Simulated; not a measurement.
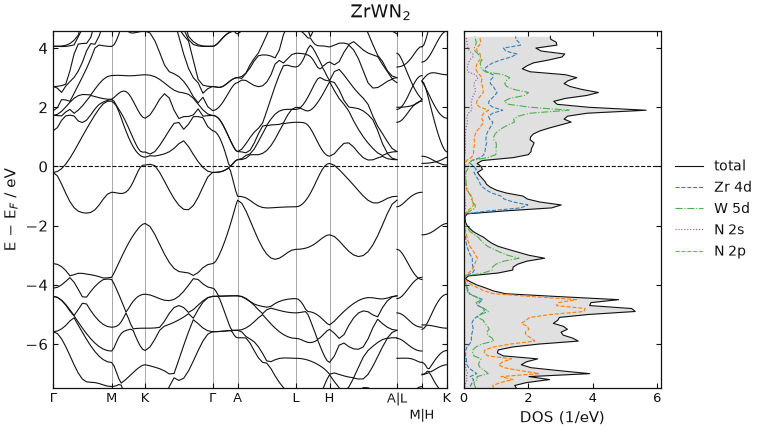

Band structure and density of states of ZrWN₂, space group P-6m2 (No. 187), 4 atoms in the cell. Method: DFT PBE, scalar-relativistic, plane waves, PAW, no spin polarisation, 18×18×8 k mesh, 420 eV cutoff, Gaussian smearing of 0.1 eV. Energies are counted from the Fermi level. The partial curves are projected on Löwdin-orthogonalised atomic shells.

A metal: bands cross the Fermi level along this path. The last band that the electron count would fill rises to 0.16 eV above the Fermi level between H and K, leaving holes there, and the next band dips to 0.20 eV below it at Γ, holding electrons: an overlap of 0.36 eV, small enough to call it a semimetal. At Γ the nearest levels lie 0.20 eV below and 1.21 eV above the Fermi level. The density of states at the Fermi level isn't well fixed here: it changes fast, and within 0.3 eV it runs from 0.41 to 1.5 per eV and cell.

The structure is an invented one, so it need not be a known or stable phase. Spin-orbit coupling is left out, which matters for W.

The PBE single point behind this (4 atoms in its input) took 73 s (wall time) on one thread of Arm Neoverse V2, with a peak memory of 0.51 GiB. The command was `dft run input.yaml --threads 1 --pin off --max-ram 2048MiB --backend cpu --events-out ev --progress --plain --runs-dir out`. The host was shared, so the time is rough. The program was a development build.
